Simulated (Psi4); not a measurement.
# B3LYP/6-31G(d) (spherical functions) run of C2H2BrF3 (2-bromo-1,1,1-trifluoroethane)

What is the energy change on altering one bond length of C2H2BrF3 (2-bromo-1,1,1-trifluoroethane) at B3LYP/6-31G* (spherical functions)? 

The results are computed with Psi4 1.11.

1 further run of the same task is left out (set aside as unsound or not needed).

## 1. Starting point

The species is C2H2BrF3 (8 atoms), meant as a singlet with charge 0. As SMILES, `FC(F)(F)CBr`. The shape is that of a PBE0-D4/def2-TZVP optimisation.

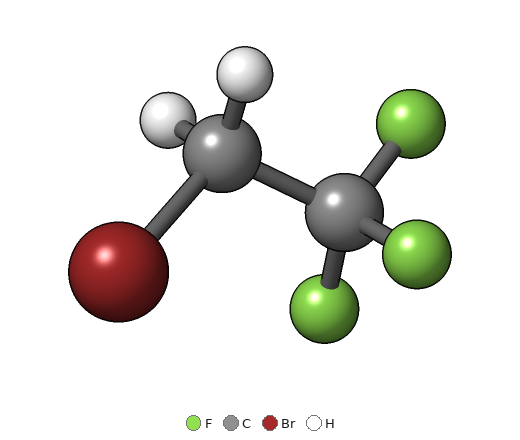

The structure, seen from a chosen angle (fluorine green, carbon grey, bromine red, hydrogen white).

## 2. Energy and forces at B3LYP/6-31G(d) (spherical functions)

Contents of input.in:

```
memory 1600 mb

molecule molecule1 {
  0 1
  F     -0.617610    -1.087860     1.204820
  C      0.254000    -0.649530     0.298010
  F      1.413410    -0.426740     0.914470
  F      0.449540    -1.639120    -0.587500
  C     -0.248100     0.566100    -0.443520
  Br    -0.560950     2.058650     0.726410
  H     -1.186080     0.316740    -0.933490
  H      0.495780     0.861790    -1.179220
  units angstrom
  symmetry c1
}

set {
  basis                6-31G*
  puream               true
  e_convergence        1e-09
  d_convergence        1e-08
  scf_type             pk
  dft_radial_points    99
  dft_spherical_points 590
}

E, wfn = gradient('b3lyp', return_wfn=True)
```

Started as:

```sh
$ psi4 -i input.in -o input.out -n 1
```

input.out:

```text
[...]
  Running in c1 symmetry.
[...]
  Nuclear repulsion =  449.795899933837575
[...]
  Multiplicity = 1
[...]
  Nalpha       = 38
  Nbeta        = 38
[...]
    Number of basis functions: 106
[...]
   @RKS iter   1: -2950.44695794420795   -1.33056e+00   1.43257e-02 ADIIS/DIIS
[...]
   @RKS iter  12: -2950.81319878180739    1.81899e-12   1.82342e-09 DIIS
[...]
  @RKS Final Energy: -2950.81319878180739
   => Energetics <=
    Nuclear Repulsion Energy =            449.7958999338375747
    One-Electron Energy =               -4999.2760653798659405
    Two-Electron Energy =                1706.9060804382886545
    DFT Exchange-Correlation Energy =    -108.2391137740682865
    Empirical Dispersion Energy =           0.0000000000000000
    VV10 Nonlocal Energy =                  0.0000000000000000
    Total Energy =                      -2950.8131987818073867
[...]
 Multipole Moments:
 ------------------------------------------------------------------------------------
     Multipole            Electronic (a.u.)      Nuclear  (a.u.)        Total (a.u.)
 ------------------------------------------------------------------------------------
 L = 1.  Multiply by 2.5417464519 to convert [e a0] to [Debye]
 Dipole X            :         -1.7998680            1.6746953           -0.1251728
 Dipole Y            :          7.3990820           -7.3152735            0.0838085
 Dipole Z            :          4.0907116           -4.7638848           -0.6731732
 Magnitude           :                                                    0.6898219
[...]
  -Total Gradient:
     Atom            X                  Y                   Z
    ------   -----------------  -----------------  -----------------
       1        0.008554142639     0.002663336227    -0.007651033544
       2        0.000441159219    -0.000665527179     0.001347409402
       3       -0.010148958402    -0.003417798350    -0.004966665553
       4       -0.001124237173     0.007266581945     0.008571545136
       5       -0.000534641313     0.004596358948     0.006565724547
       6        0.002253693977    -0.010051206826    -0.006967765315
       7        0.001112266912     0.000069327057     0.001441934323
       8       -0.000545365739    -0.000476997799     0.001661618606
[...]
```

Wall time 38 s (1 thread of Intel Xeon 6975P-C (Granite Rapids), shared host); peak memory 0.66 GiB.

## 3. The distorted shape: a single-point energy at B3LYP/6-31G(d) (spherical functions)

Contents of job.in:

```
memory 1600 mb

molecule {
  0 1
  F     -0.461184    -1.834142     0.619849
  C      0.410426    -1.395812    -0.286961
  F      1.569836    -1.173022     0.329499
  F      0.605966    -2.385402    -1.172471
  C     -0.091674    -0.180182    -1.028491
  Br    -0.560950     2.058650     0.726410
  H     -1.029654    -0.429542    -1.518461
  H      0.652206     0.115508    -1.764191
  units angstrom
  symmetry c1
  no_reorient
  no_com
}

set {
  basis 6-31G*
  puream true
  e_convergence 1e-09
  d_convergence 1e-08
  scf_type pk
  dft_radial_points 99
  dft_spherical_points 590
}

e_tot, wfn = energy('b3lyp', return_wfn=True)
oeprop(wfn, 'WIBERG_LOWDIN_INDICES', 'QUADRUPOLE', 'MULLIKEN_CHARGES')
```

Started as:

```sh
$ psi4 -n 1 job.in job.out
```

job.out:

```text
[...]
  Running in c1 symmetry.
[...]
  Nuclear repulsion =  390.754830531035850
[...]
  Multiplicity = 1
[...]
  Nalpha       = 38
  Nbeta        = 38
[...]
    Number of basis functions: 106
[...]
   @RKS iter   1: -2950.31650348262019   -1.60149e+00   1.45351e-02 DIIS/ADIIS
[...]
   @RKS iter  13: -2950.72625137245177   -7.73070e-12   4.08827e-09 DIIS
[...]
  @RKS Final Energy: -2950.72625137245177
   => Energetics <=
    Nuclear Repulsion Energy =            390.7548305310358501
    One-Electron Energy =               -4881.1166391135047888
    Two-Electron Energy =                1647.7457988720566391
    DFT Exchange-Correlation Energy =    -108.1102416620391296
    Empirical Dispersion Energy =           0.0000000000000000
    VV10 Nonlocal Energy =                  0.0000000000000000
    Total Energy =                      -2950.7262513724517703
[...]
 Multipole Moments:
 ------------------------------------------------------------------------------------
     Multipole            Electronic (a.u.)      Nuclear  (a.u.)        Total (a.u.)
 ------------------------------------------------------------------------------------
 L = 1.  Multiply by 2.5417464519 to convert [e a0] to [Debye]
 Dipole X            :          5.0562461           -5.0391890            0.0170570
 Dipole Y            :        -26.5114269           25.9830879           -0.5283389
 Dipole Z            :        -24.1897739           23.1319088           -1.0578651
 Magnitude           :                                                    1.1825868
 L = 2.  Multiply by 1.3450342976 to convert [e a0^2] to [Debye ang]
 Quadrupole XX       :       -180.2178398          146.2650597          -33.9527801
 Quadrupole XY       :        233.8855244         -232.8618604            1.0236640
[...]
  Mulliken Charges: (a.u.)
   Center  Symbol    Alpha    Beta     Spin     Total
       1     F     4.63236  4.63236  0.00000 -0.26472
       2     C     2.56013  2.56013  0.00000  0.87974
       3     F     4.63228  4.63228  0.00000 -0.26456
       4     F     4.63540  4.63540  0.00000 -0.27080
       5     C     3.15980  3.15980  0.00000 -0.31961
       6    BR    17.60221 17.60221  0.00000 -0.20443
       7     H     0.38890  0.38890  0.00000  0.22220
       8     H     0.38891  0.38891  0.00000  0.22217
   Total alpha = 38.00000, Total beta = 38.00000, Total charge = -0.00000
[...]
```

It took 23 s on 1 thread of Intel Xeon 6975P-C (Granite Rapids), shared host; peak memory 0.66 GiB.

## 4. What came out

At B3LYP/6-31G* (spherical functions):

| quantity | value |
| --- | --- |
| first shape: total energy | -2950.81320 Eh |
| first shape: dipole moment | 1.75 D |
| first shape: HOMO energy | -8.07 eV |
| first shape: LUMO energy | -0.53 eV |
| first shape: HOMO–LUMO gap | 7.54 eV |
| first shape: largest force on an atom | 0.639 eV/Å |
| distorted shape: total energy | -2950.72625 Eh |
| distorted shape: dipole moment | 3.01 D |
| distorted shape: HOMO energy | -7.78 eV |
| distorted shape: LUMO energy | -5.14 eV |
| distorted shape: HOMO–LUMO gap | 2.64 eV |
| energy change with the C5–Br6 bond stretched from 1.922 to 2.883 Å | 2.366 eV |

In words: One bond (distorted shape) is far stretched, which a spin-restricted single reference describes badly; a broken-symmetry solution may lie lower. With the C5–Br6 bond stretched from 1.922 to 2.883 Å the energy rises by 2.37 eV (228 kJ/mol). The first shape isn't relaxed at this level, so the change isn't measured from a minimum. A restricted reference can't describe the breaking bond well at this length. The largest force (first shape) is 0.64 eV/Å: the shape isn't a stationary point for this species at this level.
